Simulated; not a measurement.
# Ru/BeO/Ir: conductance for both polarities, part 3 of 7

Wanted: the change of resistance of Ru/BeO/Ir with the barrier's polarity. The lower electrode is Ru hcp(0001), the upper one Ir fcc(111); the barrier is BeO wurtzite(0001) (whole bilayers). In the first transport cell, after relaxation, the nearest pair of electrode and barrier is Ru–O at 2.14 Å, along the normal, at the lower face and Ir–Be at 2.51 Å, along the normal, at the upper one. All share a net of side 2.71 Å, which strains the lower electrode by -0.4 %, the upper one by -1.0 % and the barrier by +0.0 %, against typed lattice constants near PBE's. The first steps treat the bulk electrodes alone.

PBE DFT, plane waves, PAW files (the session's first sound run).

So far. Step 4 (Relaxation, polarity O face on the lower electrode): The largest force component on a free atom ends at 0.021 eV/Å. The work functions of the outer faces are 4.96 and 5.51 eV.

## Step 5: T(E) of the junction, polarity O face on the lower electrode, gap between the electrodes 11.76 Å

This step: PBE DFT, plane waves, PAW files; ballistic transmission by layer matching between semi-infinite leads.

System of this step: Ru/BeO/Ir. The cell holds 27 atoms: 11 Ru, 4 O, 4 Be and 8 Ir. Cell: a = 2.710 Å, b = 2.710 Å, c = 62.915 Å, α = 90.0°, β = 90.0°, γ = 120.0°. Regions: left electrode, 11 atoms (11 Ru); barrier, 8 atoms (4 O and 4 Be); right electrode, 8 atoms (8 Ir). Vacuum lies along c.

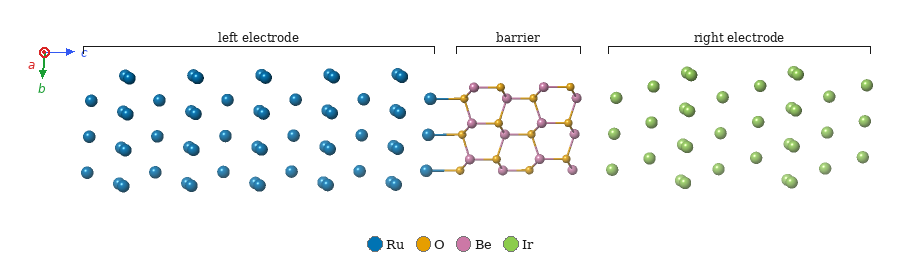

The cell of this step (ruthenium blue, oxygen orange, beryllium pink, iridium green). 1×3×1 cells are drawn. Some periodic images of atoms are drawn too.

The relaxed core is set between ideal electrode layers (this cell holds 8 atomic planes between the electrodes; where that differs from the relaxed slab, whole periods were copied in or cut out without a new relaxation), which the solver continues as semi-infinite leads. A wide energy window on a coarse mesh (18×18) shows where the Fermi level lies against the barrier's bands; the projected density of states shows how far the metals' states reach in.

Contents of input.yaml:

```yaml
crystal:
  lattice:
    - [2.71, 0.0, 0.0]
    - [-1.355, 2.3469288443, 0.0]
    - [0.0, 0.0, 62.9146453273]
  atoms:
    - { symbol: Ru, position: [0.33333333, 0.66666667, 0.1112618527] }
    - { symbol: Ru, position: [0.0, 0.0, 0.1454865974] }
    - { symbol: Ru, position: [0.33333333, 0.66666667, 0.1797113422] }
    - { symbol: Ru, position: [0.0, 0.0, 0.2139360869] }
    - { symbol: Ru, position: [0.33333333, 0.66666667, 0.2481608317] }
    - { symbol: Ru, position: [0.0, 0.0, 0.2823855764] }
    - { symbol: Ru, position: [0.33333333, 0.66666667, 0.3166103212] }
    - { symbol: Ru, position: [0.0, 0.0, 0.3508350659] }
    - { symbol: Ru, position: [0.33333333, 0.66666667, 0.3850598107] }
    - { symbol: Ru, position: [0.0, 0.0, 0.4192845554] }
    - { symbol: Ru, position: [0.33333333, 0.66666667, 0.4520517275] }
    - { symbol: O, position: [0.33333333, 0.66666667, 0.486059437] }
    - { symbol: Be, position: [0.66666667, 0.33333333, 0.4938066884] }
    - { symbol: O, position: [0.66666667, 0.33333333, 0.5206606652] }
    - { symbol: Be, position: [0.33333333, 0.66666667, 0.5289631212] }
    - { symbol: O, position: [0.33333333, 0.66666667, 0.5556666476] }
    - { symbol: Be, position: [0.66666667, 0.33333333, 0.5639679121] }
    - { symbol: O, position: [0.66666667, 0.33333333, 0.5907355215] }
    - { symbol: Be, position: [0.33333333, 0.66666667, 0.5990344077] }
    - { symbol: Ir, position: [0.33333333, 0.66666667, 0.6389116611] }
    - { symbol: Ir, position: [0.66666667, 0.33333333, 0.6743946411] }
    - { symbol: Ir, position: [0.0, 0.0, 0.7101185588] }
    - { symbol: Ir, position: [0.33333333, 0.66666667, 0.7458424765] }
    - { symbol: Ir, position: [0.66666667, 0.33333333, 0.7815663942] }
    - { symbol: Ir, position: [0.0, 0.0, 0.8172903119] }
    - { symbol: Ir, position: [0.33333333, 0.66666667, 0.8530142296] }
    - { symbol: Ir, position: [0.66666667, 0.33333333, 0.8887381473] }
kpoints:
  mp_grid: { grid: [12, 12, 1] }
scf:
  occupations: { method: fermi_dirac, width: 0.1 }
  max_iter: 150
hamiltonian:
  xc: pbe
output:
  transmission:
    kmesh: [18, 18]
    e_range: [-3, 3]
    de: 0.1
    leads: [[4, 6], [23, 24]]
  dos: { projected: true, e_range: [-6, 5], de: 0.05 }
  write_potential: true
  write_density: true
  volumetric_format: npy
  elf: true
```

Command:

```console
> dft run input.yaml --threads 4 --pin off --max-ram 12288MiB --backend cpu --events-out ev --progress --plain --runs-dir out
```

Numbers of over 12 decimals in the logs are rounded to 6 here.

The log of the run:

```text
[...]
Crystal: 27 atoms, lattice volume = 400.148 Å³
Basis set: ecut = 420 eV, 7909 PW (Γ)
Bands: 207, of which v1, the nominal top of the filled ones, is band 172 counted from 1 (171 counted from 0)
Symmetry: 6 space group operations
[...]
k-points: 19 of 144 (time reversal used)
[...]
SCF iter   1: F=—  HF=-162798.175107 eV  |F-HF|=—  |Δ(HF+E_count)|=         —  Δρ=2.91e-2  dr2=4.58e2  ethr=1.77e-3  ⟨swp⟩=7.2  Hψ=16073  notcnv=0  defer=67
[...]
SCF iter  10: F=-162797.198014 eV  HF=-162797.198014 eV  |F-HF|=1.61e-8  |Δ(HF+E_count)|=   1.22e-8  Δρ=1.60e-6  dr2=2.70e-8  ethr=2.91e-11  ⟨swp⟩=11.1  Hψ=11755  notcnv=0
SCF 1 converged in 10 iterations: F = -162797.198014 eV  dr2 = 2.70e-8
[...]
transmission: 230 of 2294 steps passed
transmission: 459 of 2294 steps passed
[...]
transmission: 2294 of 2294 steps passed
WARN: The output density's exchange-correlation potential varies sharply where the density is thin. Do not read a vacuum level from v_tot or v_xc, or from such a field of the output density. On a cell that repeats whose density bears no net charge and no dipole along the vacuum's axis use v_es (v_loc + v_h of the components); under efield.dipole_correction with no amplitude use v_es + v_field, which holds any externa [...]
SCF converged after 10 iterations
Free energy (F): -162797.198014 eV
[...]
Internal energy: -162796.634356 eV  (E = F + TS)
E sigma→0 (E₀):  -162796.916185 eV
Entropy (-TS):   -0.563658 eV (-20.876 meV/atom)
Fermi energy:    16.197322 eV
[...]
--- Band table (eV; the first three rows and the last of 19) ---
  k-point 0: bands = [... 168 lower, 15.0236, 15.1504, 15.1504, 15.1950, 15.1950, 15.1985, 15.4228, 15.4228, ... 31 higher]
  k-point 1: bands = [... 168 lower, 14.8956, 14.9086, 14.9605, 15.0199, 15.1141, 15.1185, 15.2216, 15.2653, ... 31 higher]
  k-point 2: bands = [... 168 lower, 14.6743, 14.7924, 14.8215, 14.9163, 14.9510, 14.9939, 15.1113, 15.1779, ... 31 higher]
  k-point 18: bands = [... 168 lower, 16.4419, 16.4616, 16.5304, 16.7386, 16.7549, 16.7920, 16.7971, 16.9907, ... 31 higher]
--- Transmission ---
  basis      : 55 plane waves across, 62 finite elements along
  points     : 37, standing for a mesh of 18 x 18
  energies   : 61 from -3.000000 to 3.000000 eV about the Fermi level, 0.100000 eV apart; the leads are filled to 0.000000 eV, and channels, transmission and decay are at 0.000000 eV
  crystal 0  : Ru2, at the sites [4, 6], period 4.3065 Å, over 21.53 Å; its Hamiltonian steps by up to 16.5 meV
    offset         : up to 0.0000 Å between an atom of the period and one for which it stands
    channels       : 1.413580e0 a spin
    conductance    : none, the energies end too early or step too widely for 300 K: set another output.transmission.e_range or a lower de, or, where they end at an eighth of basis.ecutwfc, a higher one
    slowest decay  : 0.0894 /Å at (0.2778, 0.1667)
  crystal 1  : Ir1, at the sites [23, 24], period 2.2476 Å, over 15.73 Å; its Hamiltonian steps by up to 5.6 meV
[...]
channels       : 1.450617e0 a spin
[...]
slowest decay  : 0.0211 /Å at (0.3889, 0.2222)
  junction   : crystal 0 to crystal 1, 18.14 to 47.35 Å
    transmission   : 6.222388e-5 a spin
[...]
```

It took 2.7 min on 4 threads of Arm Neoverse V1, shared host; peak memory 2.9 GiB.

Reading the cycles: dr2 is the Hartree energy of the density residual (eV), the measure of convergence; HF is the Harris–Foulkes estimate of the energy, which meets the free energy F at convergence.

This step gave:

```yaml
free_energy: -162797.1980 eV
fermi_energy: 16.20 eV
level_to_which_the_leads_are_filled: 0 eV from the Fermi level
transmission_at_the_fermi_level_a_spin_zone_mean: 6.22e-5
channels_of_the_lower_lead: 1.414
channels_of_the_upper_lead: 1.451
potential_step_in_the_lower_lead: 16.5 meV
potential_step_in_the_upper_lead: 5.6 meV
```

One spin. Table of transmission, zone mean by energy, zero at the Fermi level:

| energy (eV) | transmission, zone mean |
| --- | --- |
| -3.00 | 0.00467 |
| -2.90 | 0.00969 |
| -2.60 | 0.00439 |
| -2.30 | 0.00287 |
| -2.20 | 0.00320 |
| -1.90 | 0.00496 |
| -1.60 | 0.00276 |
| -1.50 | 0.00528 |
| -1.20 | 3.8e-4 |
| -1.10 | 0.00452 |
| -0.90 | 1.7e-4 |
| -0.50 | 4.8e-5 |
| -0.20 | 1.3e-4 |
| 0.00 | 6.2e-5 |
| 0.20 | 2.5e-5 |
| 0.50 | 3.4e-5 |
| 0.90 | 3.3e-5 |
| 1.20 | 5.2e-5 |
| 1.60 | 4.1e-5 |
| 1.90 | 4.0e-5 |
| 2.30 | 5.0e-5 |
| 2.60 | 4.0e-5 |
| 3.00 | 6.2e-5 |

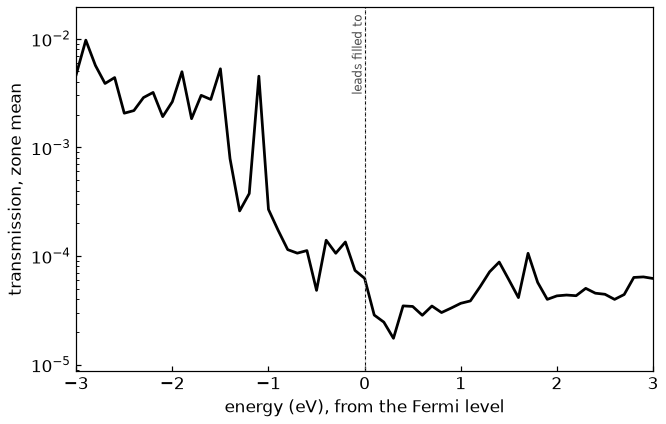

Transmission, zone mean against energy.

One spin. Table of open channels, zone mean by energy, zero at the Fermi level:

| energy (eV) | lower lead | upper lead |
| --- | --- | --- |
| -3.0000 | 1.60 | 1.70 |
| -2.8000 | 1.79 | 1.64 |
| -2.5000 | 1.66 | 1.49 |
| -2.3000 | 1.62 | 1.55 |
| -2.0000 | 1.46 | 1.68 |
| -1.8000 | 1.66 | 1.70 |
| -1.5000 | 1.70 | 1.68 |
| -1.3000 | 1.66 | 1.72 |
| -1.0000 | 1.47 | 1.46 |
| -0.8000 | 1.58 | 1.50 |
| -0.5000 | 1.56 | 1.62 |
| -0.3000 | 1.36 | 1.47 |
| 0.0000 | 1.41 | 1.45 |
| 0.2000 | 1.30 | 1.75 |
| 0.5000 | 1.34 | 1.86 |
| 0.7000 | 1.54 | 1.93 |
| 1.0000 | 1.91 | 1.41 |
| 1.2000 | 1.99 | 1.03 |
| 1.5000 | 1.69 | 0.843 |
| 1.7000 | 1.5 | 0.731 |
| 2.0000 | 0.574 | 0.778 |
| 2.2000 | 0.574 | 0.741 |
| 2.5000 | 0.630 | 0.741 |
| 2.7000 | 0.685 | 0.796 |
| 3.0000 | 0.759 | 0.833 |

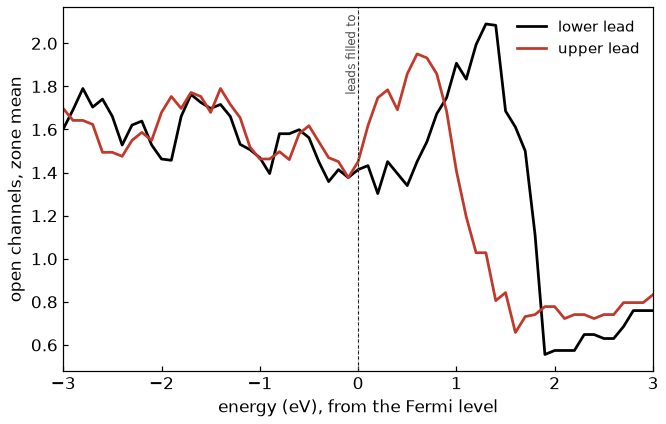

Open channels, zone mean, plotted against energy.

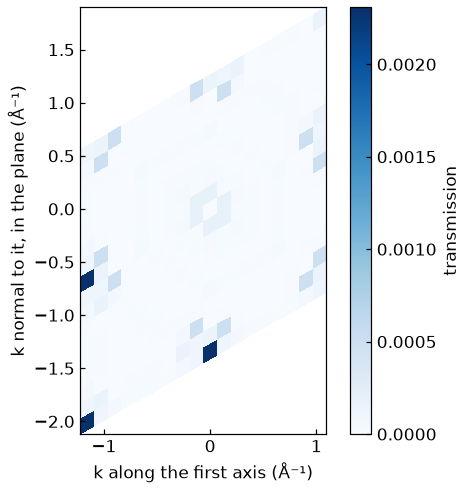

Transmission over k1 and k2. At 0.0000 eV from the Fermi level.

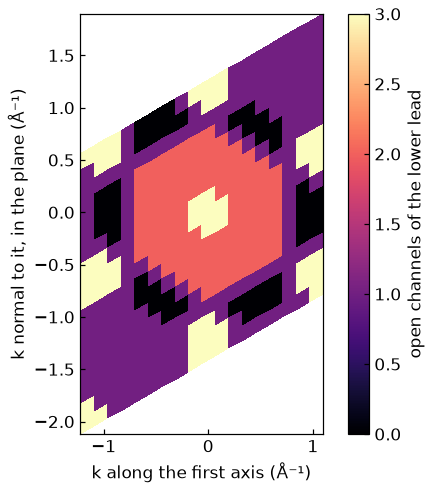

Open channels of the lower lead over k1 and k2. At 0.0000 eV from the Fermi level.

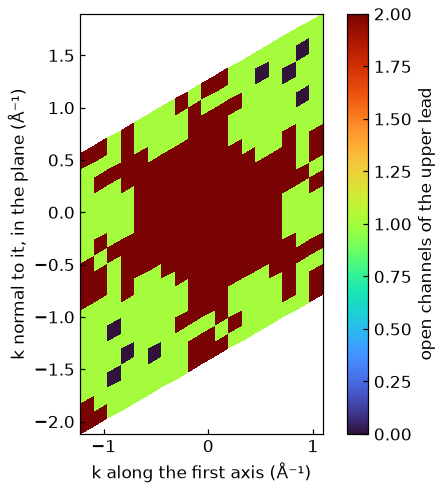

Open channels of the upper lead over k1 and k2. At 0.0000 eV from the Fermi level.

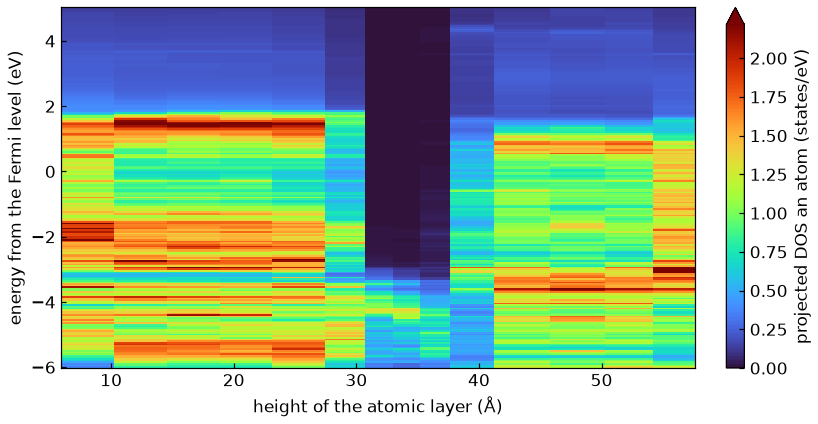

Projected DOS an atom over height of the atomic layer and energy from the Fermi level. Layers: Ru Ru Ru Ru Ru Ru Ru Ru Ru Ru Ru O Be O Be O Be O Be Ir Ir Ir Ir Ir Ir Ir Ir; projections on atoms miss part of the total, and the computed bands can run out at the top of the range; a column is the mean of 2 neighbouring layers, the last of those left over.

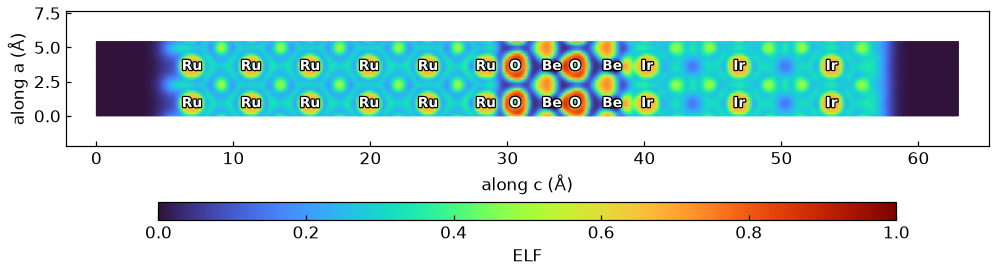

ELF in the ca plane at fractional y = 0.667, with atoms of Ru and O and Be and Ir within 0.2 Å of it. It is the smooth field of the valence electrons, not physical close to the nuclei.

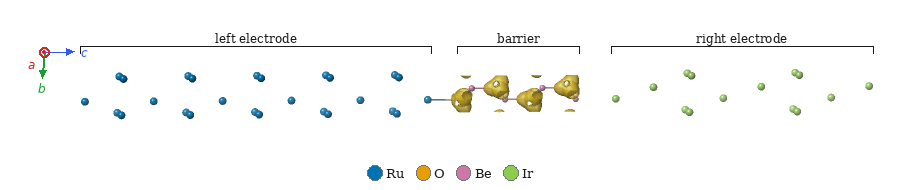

Surface of ELF = 0.8.

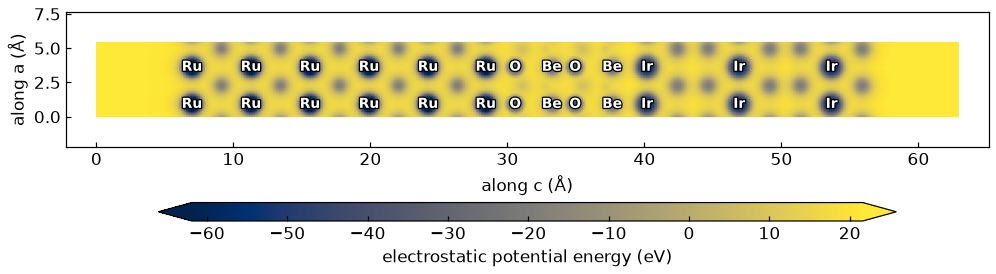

Electrostatic potential energy in the ca plane at fractional y = 0.667, with atoms of Ru and O and Be and Ir within 0.2 Å of it. With pseudopotentials it is smooth inside the atoms' cores, unlike the true potential.

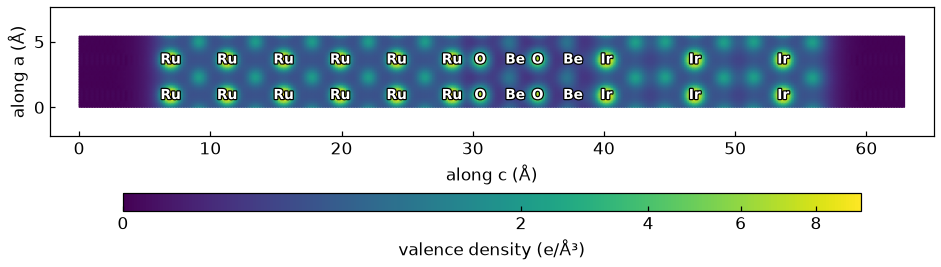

Valence density in the ca plane at fractional y = 0.667, with atoms of Ru and O and Be and Ir within 0.2 Å of it. It is the smooth field of the valence electrons, not physical close to the nuclei. The colour scale is stretched toward low values.

At the Fermi level the transmission is 6.2e-5, as a zone mean for one spin on this coarse mesh. At the Fermi level the layers of this cell's barrier hold from 1.6e-4 to 0.039 states an eV and atom. In the worse lead the potential repeats within 16 meV, which the program lets pass.

(Continued in part 4 of 7.)

[Logs are printed without paths, hosts, clocks, repeated set-up lines and the standing remarks that a program may print on its own settings, such as how far it seeks lower states.]

[Hosts, paths, dates, database ids (printed as entryN), source tags and the programs' standing remarks are cut or masked in the printed files.]
